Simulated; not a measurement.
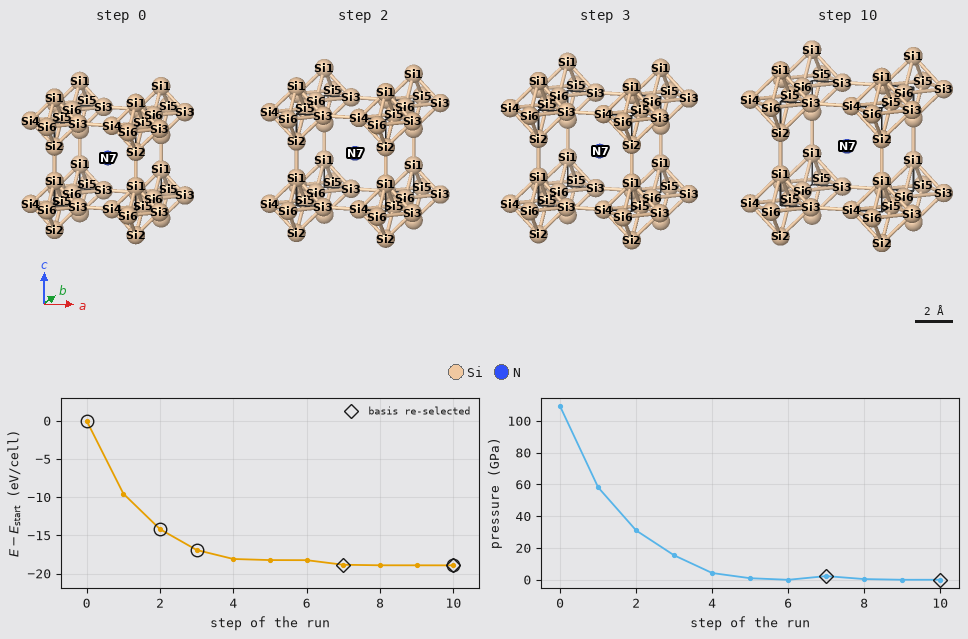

Frames of a relaxation of a crystal of Si₆N (a generated structure, set up in Pm-3m) (coarse preliminary run), marked on the history of the run. The picture is a ball-and-stick view of the cell of the calculation, seen slightly off an axis.

All numbers below come from DFT PBE, scalar-relativistic, plane waves, PAW. Settings: plane-wave cutoff 420 eV; k-point mesh 4 × 4 × 4; occupations gaussian; smearing width 0.1 eV; collinear spin; cell and atoms relaxed; force threshold 0.04 eV/Å; at most 70 steps.

Q: What happens along the run?

A: The energy falls by 18.922 eV per cell of the calculation in 8 accepted moves (10 points after the start). The largest force component goes from 12 to 0.0065 eV/Å. The pressure goes from 109.15 to 0.01 GPa. At 2 points the geometry stayed and the basis and grid were re-selected for the new cell (energy shift of 0.602 eV per cell of the calculation at most each time). The largest moves relative to the cell, 0.035 Å, are those of Si1, Si2, Si3, Si4, Si5 and Si6. Si1 goes along +c. N stays in place. The volume changes by +93.9 %, with a = b = c 4.682 → 5.838 Å (+24.7 %). Near-neighbour distances that change, for instance: Si1–Si2 2.744 → 3.492 Å, Si1–Si3 1.940 → 2.469 Å, Si1–Si2 (another image) 1.938 → 2.346 Å. The space group stays Pm-3m (No. 221). Energy changes below include the shifts from bases selected anew. From step 0 to 2: Si atoms move most (0.04 Å), volume +32.3 %, energy −14.190 eV per cell of the calculation. From step 2 to 3: volume +13.9 %, energy −2.727 eV per cell of the calculation. From step 3 to 10: Si atoms move most (0.02 Å), volume +28.6 %, energy −2.006 eV per cell of the calculation.

| step | E − E(0), meV/atom | largest force component, eV/Å | pressure, GPa | volume, Å³/atom | note |
| --- | --- | --- | --- | --- | --- |
| 0 | 0.00 | 11.9340 | 109.15 | 14.663 |  |
| 1 | -1362.51 | 2.8679 | 58.17 | 16.912 |  |
| 2 | -2027.13 | 1.8276 | 31.03 | 19.397 |  |
| 3 | -2416.67 | 0.2424 | 15.38 | 22.099 |  |
| 4 | -2584.27 | 0.5942 | 4.24 | 25.118 |  |
| 5 | -2604.70 | 0.2495 | 0.98 | 26.373 |  |
| 6 | -2606.28 | 0.0024 | -0.02 | 26.798 |  |
| 7 | -2692.33 | 0.0014 | 2.32 | 26.798 | same geometry, new basis |
| 8 | -2701.98 | 0.0508 | 0.44 | 28.024 |  |
| 9 | -2702.36 | 0.0063 | 0.00 | 28.424 |  |
| 10 | -2703.20 | 0.0065 | 0.01 | 28.424 | same geometry, new basis |

Cost: the PBE cell relaxation behind this (7 atoms in its input) took 2.5 min (wall time) on one thread of Intel Xeon at 2.5 GHz (Skylake/Cascade Lake), with a peak memory of 0.49 GiB. Command: `dft run input.yaml --threads 1 --pin off --max-ram 2560MiB --backend cpu --events-out ev --progress --plain --runs-dir out`. The host was shared, and the program was a development build.
